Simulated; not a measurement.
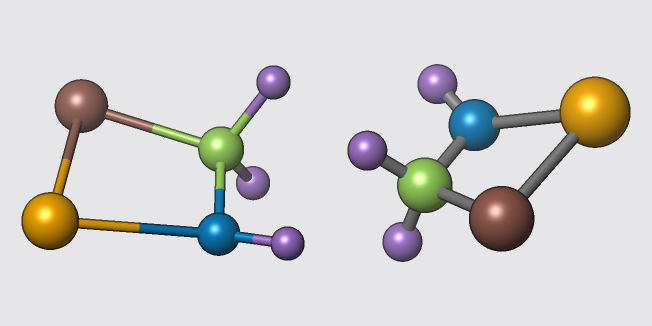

Both panels show the same species. Colours: carbon green, aluminium orange, oxygen blue, sulfur brown, hydrogen purple.

Describe the molecule.

Formula CH3AlOS. This geometry has C1 symmetry. Coordination, clear cases only: 1 C tetrahedral; 1 Al bent; 1 S bent.

The parts below concern this one geometry. Atoms keep their numbers from picture to picture. The geometry was computed by an optimisation with PBE0-D4/def2-TZVP. No frequency run is at hand to confirm it as a minimum.

## Geometry

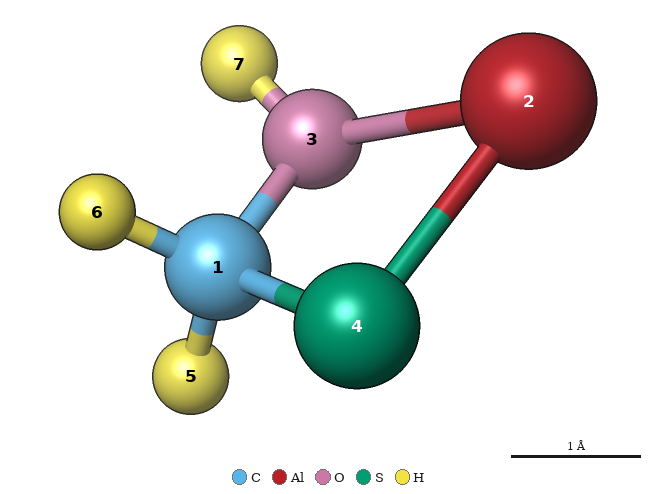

The atoms are numbered. No frequency run is at hand to confirm it as a minimum.

Give the bond lengths.

| bond | length (Å) |
| --- | --- |
| C1–O3 | 1.441 |
| C1–S4 | 1.796 |
| C1–H5 | 1.092 |
| C1–H6 | 1.092 |
| Al2–O3 | 2.164 |
| Al2–S4 | 2.330 |
| O3–H7 | 0.963 |

## Electronic properties

No frequency run is at hand to confirm it as a minimum. Properties computed with RKS PBE0-D4/def2-TZVPP.

> Give the dispersion correction at this level.

−14.2 kJ/mol.

> Give the LUMO energy (Kohn–Sham orbital) at this level.

−0.94 eV.

> Estimate the HOMO energy (Kohn–Sham orbital).

−5.55 eV.

## Dipole moment

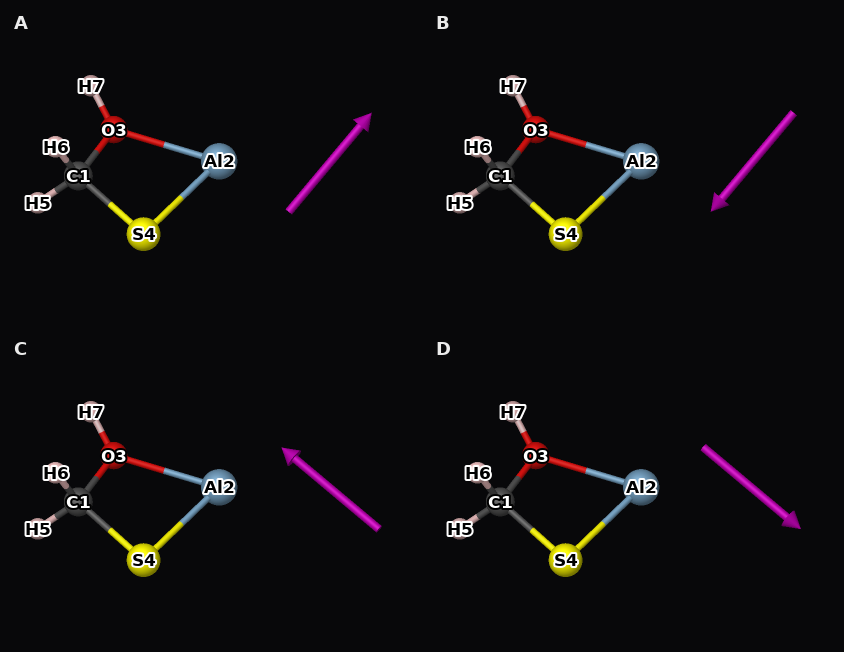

The same molecule four times, each with an arrow. No frequency run is at hand to confirm it as a minimum. Method: RKS PBE0-D4/def2-TZVP.

> Which arrow points along the dipole moment, from the negative to the positive end?

C. The dipole moment is 4.23 D; it points from the side of Al2, S4 to the side of H7 (the outermost atoms at the two ends).

## Charges

The questions are on Mulliken charges. No frequency run is at hand to confirm it as a minimum. Method: RKS PBE0-D4/def2-TZVP.

Give the Mulliken charges atom by atom.

```tsv
atom	value (e)
C1	−0.03
Al2	0.13
O3	−0.38
S4	−0.32
H5	0.14
H6	0.14
H7	0.33
```

Mulliken values depend strongly on the basis set and can even reverse the polarity of a bond.

Wall-clock times with 7 atoms in the input: PBE0-D4/def2-TZVPP, 3 s; PBE0-D4/def2-TZVP, 31 s. They ran on 2 threads of Arm Neoverse V2. Launch command: `dft run in.yaml --threads 2 --pin off --events-out ev --progress --plain --max-ram 4352MiB`. Each time covers all that its run computed. The hosts were shared with other jobs. The program was a development build.
